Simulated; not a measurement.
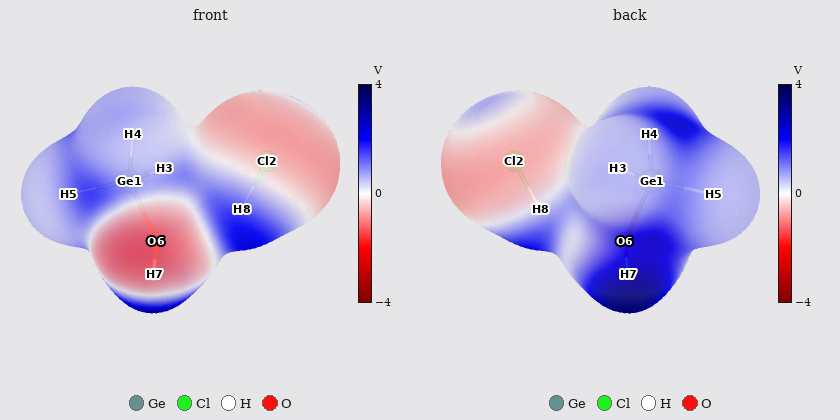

Figure 1: GeH₄O···HCl. The electrostatic potential painted on the density surface at 0.004 e/bohr³, seen from the front and from behind; red is negative and blue positive.

Not at a stationary point (largest force 0.9 eV/Å).

The calculation used an electronic-structure code, RKS PBE-D4/def2-mTZVP.

```tsv
atom	x (Å)	y (Å)	z (Å)
Ge	-0.4315	-0.1147	-0.4518
Cl	0.0659	0.8036	2.8127
H	0.7215	-0.9263	0.1908
H	-0.1774	1.4050	-0.4426
H	-0.6881	-0.6384	-1.8943
O	-1.9524	-0.3122	0.4808
H	-2.2685	-1.2326	0.4774
H	-1.1473	0.3858	2.4051
```

**Describe the electrostatic potential map.**

The most negative region (about −1.3 V) lies over O6, the most positive (about +3.5 V) over H7. Cl2 shows a σ-hole: about +0.6 V at the tip opposite its bond, against about −0.3 V on its flanks. O6 is a likely acceptor of a hydrogen bond.

Cost: the PBE-D4/def2-mTZVP relaxation behind this (8 atoms in its input) took 90 s (wall time) on 2 threads of Intel Xeon at 2.5 GHz (Skylake/Cascade Lake), with a peak memory of 0.14 GiB. The host was shared, so the time is rough. The program was a development build.
